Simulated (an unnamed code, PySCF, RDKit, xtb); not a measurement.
# AlGeH5O2: a search for the lowest isomer

Only the formula AlGeH5O2 is given. Aim: find the structure of lowest free energy at 298.15 K, then its properties.

The funnel: GFN2-xTB relaxations, single points with a density functional, relaxations at PBE0-D3(BJ)/pcseg-1, harmonic vibrations, and a last energy at a higher level. All values are calculated.

7 further runs of the same task are left out: 1 that didn't finish, 6 set aside as unsound or not needed.

**1. Candidates**

A program enumerates the bonding patterns with one Lewis structure each (two rings at most, one unusual centre or charged pair), with their diastereomers. O–O, O–halogen and N–halogen bonds and N–N–N chains are not drawn. That gives 22 candidates.

c034 [OH][Ge+]([OH])[AlH3-]; c070 [OH][Ge-]([OH2+])[AlH2]; c126 [OH][GeH]([OH])[AlH2]; c143 [OH][AlH2-][GeH+][OH]; c223 [OH][GeH2][O][AlH2]; c249 [OH][AlH][OH+][GeH2-]; c282 [OH][AlH-]([OH])[GeH2+]; c381 [O]1[AlH2-][OH+][GeH2]1; c472 [OH][GeH-][OH+][AlH2]; c499 [OH]/[GeH]=[O+]\[AlH3-]; c505 [OH][Al@@H-]1[OH+][GeH2]1; c549 [OH][Al]([OH])[GeH3]; c587 [OH2+][GeH-][O][AlH2]; c638 [OH][AlH][GeH2][OH]; c680 [OH][Ge@@H]1[OH+][AlH2-]1; c688 [O]=[GeH][OH+][AlH3-]; c696 [OH2+][Al@@H-]1[O][GeH2]1; c721 [O]=[GeH][AlH2-][OH2+]; c836 [OH][AlH2-][O+]=[GeH2]; c916 [OH][AlH][O][GeH3]; c921 [OH][AlH][GeH-][OH2+]; c972 [OH]/[GeH]=[O+]/[AlH3-].

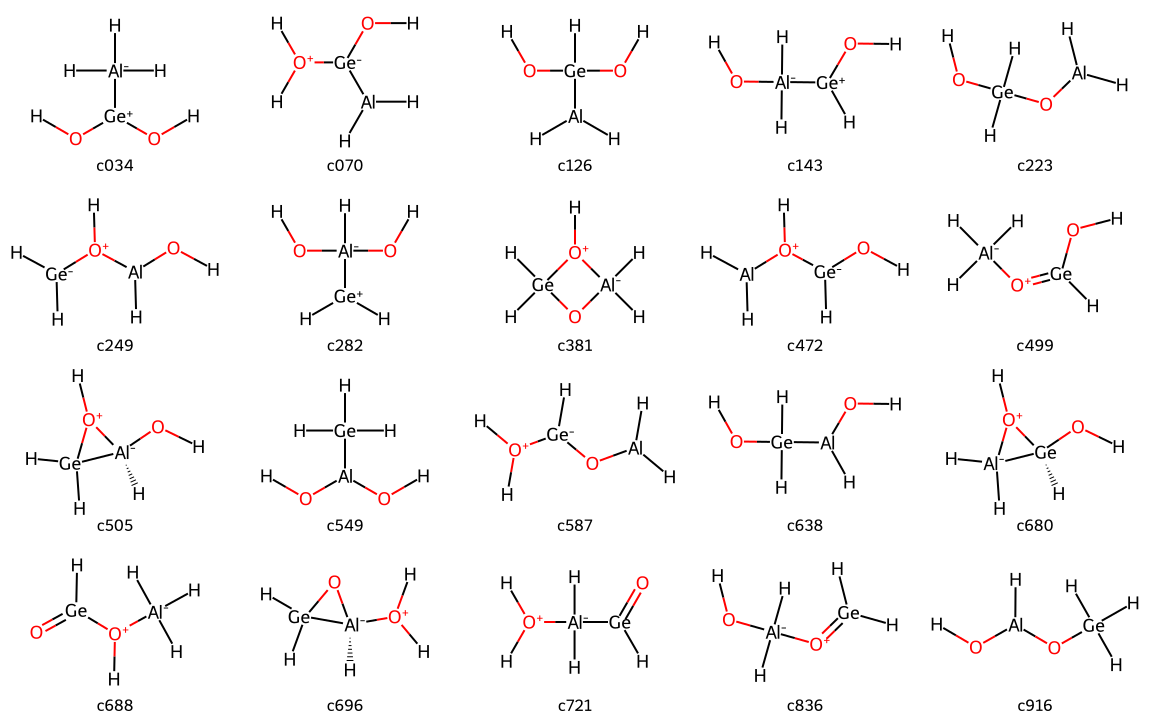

Structural formulas of the candidates (the first 20).

Candidates are built by distance geometry, with a force field where one applies, in up to four conformers (letters a to d). 16 starts with atoms placed at random are added, to find patterns that the rules miss.

**2. Search with GFN2-xTB**

All 51 starts are relaxed the same way. One of them, c668 (atoms placed at random), in full:

File start.xyz:

```xyz
9
c668
Al     0.109170     0.948140     0.095130
Ge     0.483520    -1.282980    -0.793320
O      0.308960    -0.235980     1.734560
O     -1.713400    -1.368360    -0.994890
H      2.004460    -1.417580    -0.359330
H      0.281810    -1.336420     1.546760
H      0.011660    -0.062380    -1.212320
H     -0.491400     0.239480     2.336550
H     -0.779810    -1.938920     0.282550
```

The run is started by

```
$ xtb start.xyz --gfn 2 --opt
```

What it wrote, shortened:

```text
* xtb version 6.7.1
[...]
          :  # basis functions                  33          :
[...]
          :  # electrons                        24          :
[...]
          :  Hamiltonian                  GFN2-xTB          :
[...]
          :  net charge                          0          :
          :  unpaired electrons                  0          :
[...]
   *** convergence criteria satisfied after 45 iterations ***
[...]
   *** GEOMETRY OPTIMIZATION CONVERGED AFTER 75 ITERATIONS ***
[...]
   *** convergence criteria satisfied after 3 iterations ***
[...]
         ::                     SUMMARY                     ::
         :::::::::::::::::::::::::::::::::::::::::::::::::::::
         :: total energy             -13.748333773264 Eh    ::
         :: gradient norm              0.000757054592 Eh/a0 ::
         :: HOMO-LUMO gap              3.660508087123 eV    ::
         ::.................................................::
         :: SCC energy               -13.821313897078 Eh    ::
         :: -> isotropic ES            0.052207471765 Eh    ::
         :: -> anisotropic ES          0.005661615682 Eh    ::
         :: -> anisotropic XC         -0.003300361715 Eh    ::
         :: -> dispersion             -0.005343695471 Eh    ::
         :: repulsion energy           0.072980123814 Eh    ::
         :: add. restraining           0.000000000000 Eh    ::
         :: total charge              -0.000000000000 e     ::
         :::::::::::::::::::::::::::::::::::::::::::::::::::::
[...]
        12        2.0000           -0.3218265              -8.7573 (HOMO)
        13                         -0.1873053              -5.0968 (LUMO)
[...]
          | TOTAL ENERGY              -13.748333773264 Eh   |
          | GRADIENT NORM               0.000757054592 Eh/α |
          | HOMO-LUMO GAP               3.660508087123 eV   |
           -------------------------------------------------
[...]
```

**3. What the search left**

49 of the 51 relaxations converged; 16 ended on a minimum already found. 33 distinct structures remain, the lowest 22 here:

```
label             start                  SMILES after     spin  energy (kcal/mol)           note
c472c             drawn       [OH]1[AlH2][OH][GeH]1 ‡  singlet                0.0  bonds changed
c916a             drawn            [OH][AlH][O][GeH3]  singlet                2.3               
c249a  drawn and random       [OH][AlH2]1[OH][GeH]1 ‡  singlet                2.8  bonds changed
 c539  random and drawn     [OH][AlH]1[H][GeH][OH]1 ‡  singlet                3.7               
c696a             drawn   [H][H][AlH]([OH])[O][GeH] ‡  singlet                4.6  bonds changed
c680a             drawn       [OH][AlH2]1[OH][GeH]1 ‡  singlet                6.5  bonds changed
c143b             drawn          [OH][AlH3][Ge][OH] ‡  singlet                6.8  bonds changed
 c664            random          [OH][Ge][OH][AlH3] ‡  singlet                7.1               
c034a             drawn        [OH][Ge]1[OH][AlH3]1 ‡  singlet                7.7  bonds changed
c836b             drawn  [H][H].[OH][AlH2]1[O][Ge]1 ‡  singlet                7.9     fell apart
 c377            random          [OH][Ge][OH][AlH3] ‡  singlet                8.2               
c143a  drawn and random          [OH][AlH3][Ge][OH] ‡  singlet                9.2  bonds changed
 c076            random         [OH2][AlH2][O][GeH] ‡  singlet               10.8               
c505a             drawn       [OH][AlH]([OH])[GeH2] ‡  singlet               11.1  bonds changed
c549a             drawn          [OH][Al]([OH])[GeH3]  singlet               16.3               
 c778  random and drawn         [AlH3][O][Ge].[OH2] ‡  singlet               18.6  loosely bound
c472b             drawn         [OH][AlH2][GeH][OH] ‡  singlet               20.5  bonds changed
c223b             drawn           [OH][GeH2][O][AlH2]  singlet               23.3               
c223a             drawn           [OH][GeH2][O][AlH2]  singlet               23.6               
c223c             drawn           [OH][GeH2][O][AlH2]  singlet               24.7               
c587b             drawn        [AlH2][O][GeH].[OH2] ‡  singlet               24.7  loosely bound
c381a             drawn       [O]1[AlH2][OH][GeH2]1 ‡  singlet               27.9
```

‡ marks the bonded skeleton alone, with all bonds drawn single: no Lewis structure was assigned that passes a check against the bond lengths.

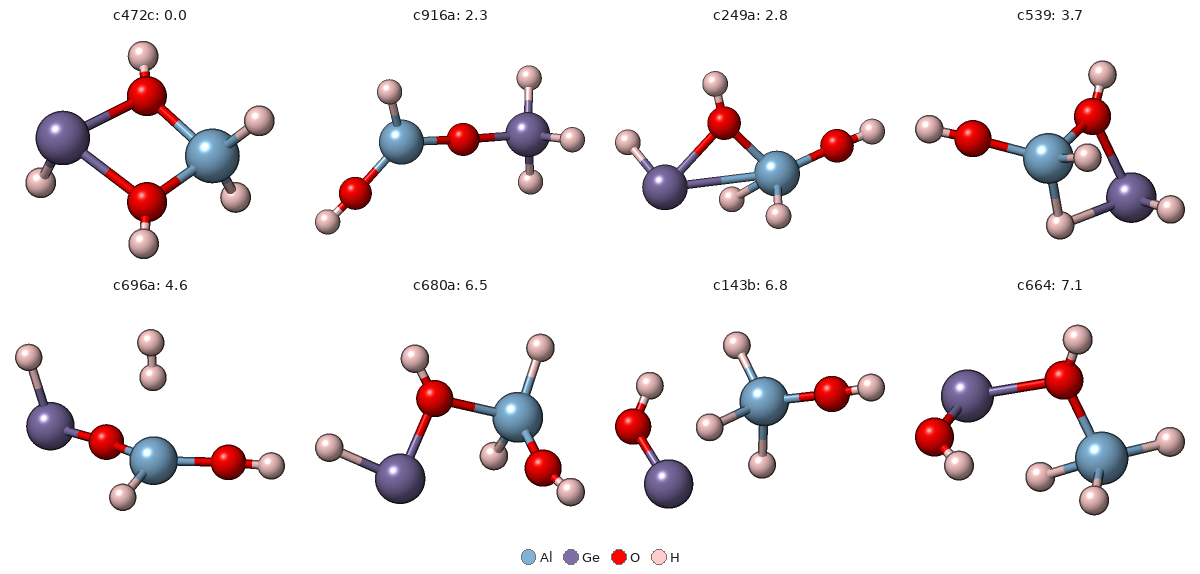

The 8 lowest minima that did not fall apart, with their GFN2-xTB energies in kcal/mol.

**4. Single points on the low minima**

A choice of the minima (the low ones first, few conformers of a pattern, up to a cap) and the lowest that fell apart get a single point at r2SCAN-D4/def2-SVP on the tight-binding geometry, and one at HF/STO-3G for comparison. The lowest singlets are also tried as triplets at the same geometry (label ending in t). Within 30 kcal/mol but not screened, among others: c223b, c223a, c223c, c587b, c381a. The first, c472c:

File input.yaml:

```yaml
crystal:
  periodic: [false, false, false]
  atoms:
    - symbol: Al
      position_ang: [-0.172098, 0.373681, 1.330608]
    - symbol: Ge
      position_ang: [-1.229635, -2.040514, -0.082538]
    - symbol: O
      position_ang: [-1.789989, -0.323718, 0.982967]
    - symbol: O
      position_ang: [0.521885, -0.989573, 0.388837]
    - symbol: H
      position_ang: [-2.703853, -0.096076, 1.144382]
    - symbol: H
      position_ang: [-1.367548, -1.240640, -1.513537]
    - symbol: H
      position_ang: [1.386152, -1.267778, 0.091639]
    - symbol: H
      position_ang: [0.008529, 1.691211, 0.553104]
    - symbol: H
      position_ang: [0.144589, 0.137610, 2.823923]
basis:
  gaussian:
    orbitals: def2-SVP
hamiltonian:
  xc: {name: r2SCAN}
  dispersion: d4
scf:
  lower_state_search: "off"
```

The run is started by

```
$ dft run input.yaml --threads 2 --pin off --max-ram 4350MiB --events-out events.jsonl --progress --plain --runs-dir runs
```

What it wrote, shortened:

```text
Warning: RAYON_NUM_THREADS=2 ignored (pool sized by the plan → 2); use --threads N
Functional definition: r2SCAN
  name "r2SCAN"
[...]
1120 factors; their error is unknown
[...]
mean field -67277.57246219 eV, -2472.4051856091 hartree, gradient 5.6e-6 eV, S^2 0.000000; 0 other end points of the search recorded, 0 dependent functions left out
reference -67277.57247407 eV, -2472.4051860456 hartree; 33, 33 occupied and 70, 70 virtual orbitals, 1120 factors
Total energy: -67277.61766618 eV, -2472.4068468249 hartree
Checks for a lower state left out: stability, starts, cluster_reference, orbital_swaps, neighbouring_geometries, increment
```

Run time: 2.2 s. Hardware: 2 threads of Intel Xeon at 2.70GHz, shared host.

Relative energies in kcal/mol, each column from its lowest structure that stays in one piece:

```
 label                        SMILES     spin  GFN2-xTB  HF/STO-3G  r2SCAN-D4/def2-SVP
 c916a            [OH][AlH][O][GeH3]  singlet       2.3        5.0                 0.0
 c549a          [OH][Al]([OH])[GeH3]  singlet      16.3       17.4                 2.9
 c472c       [OH]1[AlH2][OH][GeH]1 ‡  singlet       0.0        0.0                14.3
  c539     [OH][AlH]1[H][GeH][OH]1 ‡  singlet       3.7       52.8                19.5
 c505a       [OH][AlH]([OH])[GeH2] ‡  singlet      11.1       63.3                27.6
  c076         [OH2][AlH2][O][GeH] ‡  singlet      10.8       51.6                33.4
 c249a       [OH][AlH2]1[OH][GeH]1 ‡  singlet       2.8       78.0                33.5
  c664          [OH][Ge][OH][AlH3] ‡  singlet       7.1       49.4                34.6
  c377          [OH][Ge][OH][AlH3] ‡  singlet       8.2       36.1                38.9
 c143a          [OH][AlH3][Ge][OH] ‡  singlet       9.2       97.8                38.9
 c696a   [H][H][AlH]([OH])[O][GeH] ‡  singlet       4.6       89.7                39.6
 c143b          [OH][AlH3][Ge][OH] ‡  singlet       6.8      104.5                41.7
 c680a       [OH][AlH2]1[OH][GeH]1 ‡  singlet       6.5       68.2                42.2
 c836b  [H][H].[OH][AlH2]1[O][Ge]1 ‡  singlet       7.9       92.3                43.9
 c034a        [OH][Ge]1[OH][AlH3]1 ‡  singlet       7.7       51.1                44.0
  c778         [AlH3][O][Ge].[OH2] ‡  singlet      18.6       62.9                51.6
 c472b         [OH][AlH2][GeH][OH] ‡  singlet      20.5       92.0                58.3
c472ct       [OH]1[AlH2][OH][GeH]1 ‡  triplet         –          –                80.7
c549at          [OH][Al]([OH])[GeH3]  triplet         –          –               121.7
c916at            [OH][AlH][O][GeH3]  triplet         –          –               148.4
```

‡ marks the bonded skeleton alone, with all bonds drawn single: no Lewis structure was assigned that passes a check against the bond lengths.

Measured from c916a, GFN2-xTB misplaces c472b by 40 kcal/mol against r2SCAN-D4/def2-SVP, so minima dropped on its energies alone could hide the lowest isomer.

**5. A second chance for lost patterns**

Some ordinary bonding patterns rearranged or fell apart under GFN2-xTB. Their starts are relaxed at r2SCAN-D4/def2-SVP instead (label ending in r). The first, c126ar:

File input.yaml:

```yaml
crystal:
  periodic: [false, false, false]
  atoms:
    - {symbol: Al, position_ang: [-1.697814, -0.824826, -0.468427]}
    - {symbol: Ge, position_ang: [0.128732, 0.754224, -0.268972]}
    - {symbol: O, position_ang: [-0.183723, 1.872112, 1.069344]}
    - {symbol: O, position_ang: [1.641264, -0.171391, 0.092200]}
    - {symbol: H, position_ang: [-0.981569, 2.365294, 0.761014]}
    - {symbol: H, position_ang: [0.327458, 1.490237, -1.602077]}
    - {symbol: H, position_ang: [1.493912, -0.625669, 0.960233]}
    - {symbol: H, position_ang: [-1.715151, -1.794141, -1.778192]}
    - {symbol: H, position_ang: [-2.193949, -1.569652, 0.858872]}
basis:
  gaussian:
    orbitals: def2-SVP
hamiltonian:
  xc: r2scan
  dispersion: d4
scf:
  lower_state_search: "off"
relax:
  f_tol: 0.01
```

The run is started by

```
$ dft run input.yaml --threads 2 --pin off --max-ram 4350MiB --events-out events.jsonl --progress --plain --runs-dir runs
```

What it wrote, shortened:

```text
Warning: RAYON_NUM_THREADS=2 ignored (pool sized by the plan → 2); use --threads N
[...]
[... 2 set-up lines as earlier in the session ...]
[...]
1120 factors; their error is unknown
[...]
mean field -67275.36860533 eV, -2472.3241953633 hartree, gradient 1.5e-6 eV, S^2 0.000000; 0 other end points of the search recorded, 0 dependent functions left out
[...]
reference -67275.36861766 eV, -2472.3241958163 hartree; 33, 33 occupied and 70, 70 virtual orbitals, 1120 factors
[...]
Atom 5 at     0.950566     1.739638    -1.492023 Å, force    -0.001277     0.000363     0.001043 eV/Å
Atom 6 at     1.088137    -0.596664     0.723651 Å, force    -0.006012     0.000121    -0.005293 eV/Å
Atom 7 at    -1.404325    -2.060700    -1.608818 Å, force     0.000223    -0.000603    -0.001425 eV/Å
Atom 8 at    -2.019549    -1.185148     0.994281 Å, force    -0.000762    -0.001337     0.004465 eV/Å
Dipole moment:     0.033133     0.007361     0.232220 e Å
Checks for a lower state left out: stability, starts, cluster_reference, orbital_swaps, neighbouring_geometries, increment
```

It took 47 s on 2 threads of Intel Xeon at 2.70GHz, shared host.

Energies at r2SCAN-D4/def2-SVP after that relaxation, from the lowest structure of the screen (which was not relaxed at this level):

```
 label                     SMILES     spin  energy (kcal/mol)
c126ar  [OH][Ge@@H]1[OH+][AlH2-]1  singlet               33.1
```

**6. Relaxing the best candidates**

4 candidates are relaxed at PBE0-D3(BJ)/pcseg-1 (chosen among the lowest in one piece). The first, c916a:

File input.yaml:

```yaml
crystal:
  periodic: [false, false, false]
  atoms:
    - {symbol: Al, position_ang: [0.051337, -0.591292, 1.373525]}
    - {symbol: Ge, position_ang: [-0.319811, -0.319005, -2.008157]}
    - {symbol: O, position_ang: [1.045663, -1.609849, 2.183391]}
    - {symbol: O, position_ang: [-0.113214, -0.481339, -0.289546]}
    - {symbol: H, position_ang: [1.600572, -2.191455, 2.682867]}
    - {symbol: H, position_ang: [-0.809740, 0.360611, 2.144058]}
    - {symbol: H, position_ang: [-1.796111, -0.379414, -2.274662]}
    - {symbol: H, position_ang: [0.410817, -1.459448, -2.655832]}
    - {symbol: H, position_ang: [0.264256, 1.009988, -2.392185]}
basis:
  gaussian: {orbitals: pcseg-1.json}
hamiltonian: {xc: pbe0, dispersion: d3bj}
relax: {f_tol: 0.003}
scf: {lower_state_search: "off"}
```

The basis set pcseg-1 is read from a file made from the Basis Set Exchange's data (not shown).

The run is started by

```
$ dft run input.yaml --threads 2 --pin off --max-ram 4350MiB --events-out events.jsonl --progress --plain --runs-dir runs
```

What it wrote, shortened:

```text
Warning: RAYON_NUM_THREADS=2 ignored (pool sized by the plan → 2); use --threads N
[...]
Functional definition: PBE0
  name "PBE0"
[...]
1000 factors; integrals over basis functions are off by at most 3.3e-4 eV
[...]
mean field -67270.93808798 eV, -2472.1613768539 hartree, gradient 2.7e-6 eV, S^2 0.000000; 0 other end points of the search recorded, 0 dependent functions left out
[...]
Atom 5 at    -0.748679     0.451819     2.698117 Å, force     0.000397    -0.000356    -0.000383 eV/Å
Atom 6 at    -1.574249    -0.759252    -2.426012 Å, force     0.000920     0.000395     0.000468 eV/Å
Atom 7 at     0.754532    -1.586612    -1.886441 Å, force    -0.000423     0.000534     0.000133 eV/Å
Atom 8 at     0.391920     0.842240    -2.492927 Å, force    -0.000204    -0.000289    -0.000182 eV/Å
Dipole moment:     0.113327    -0.156622    -0.422092 e Å
Checks for a lower state left out: stability, starts, cluster_reference, orbital_swaps, neighbouring_geometries, increment
```

Run time: 73 s. Hardware: 2 threads of Intel Xeon at 2.70GHz, shared host.

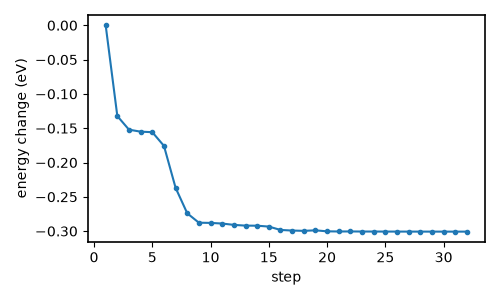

Energy along the run, all evaluated steps.

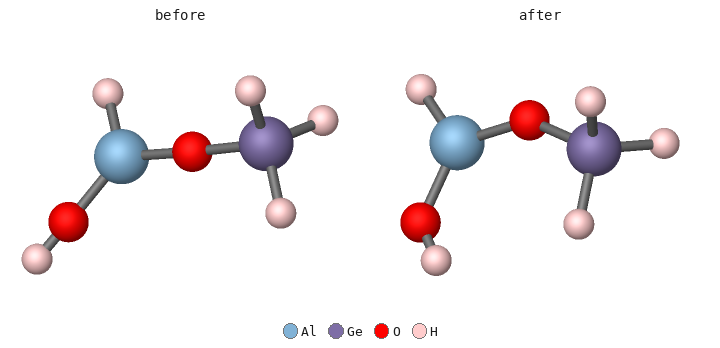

Before and after, at one scale.

After the run. Bond lengths: Al1–O3 1.707 Å, Al1–O4 1.701 Å, Ge2–O4 1.792 Å, O3–H5 0.960 Å, Al1–H6 1.568 Å, Ge2–H7 1.535 Å, Ge2–H8 1.541 Å, Ge2–H9 1.535 Å. Some angles: O3–Al1–O4 122.5°, Al1–O4–Ge2 145.2°, Al1–O3–H5 127.5°, O3–Al1–H6 117.3°, O4–Al1–H6 120.2°, O4–Ge2–H7 107.5°, O4–Ge2–H8 108.9°, O4–Ge2–H9 107.5°, H7–Ge2–H8 110.7°, H7–Ge2–H9 111.5°.

[end of part 1 of 3]
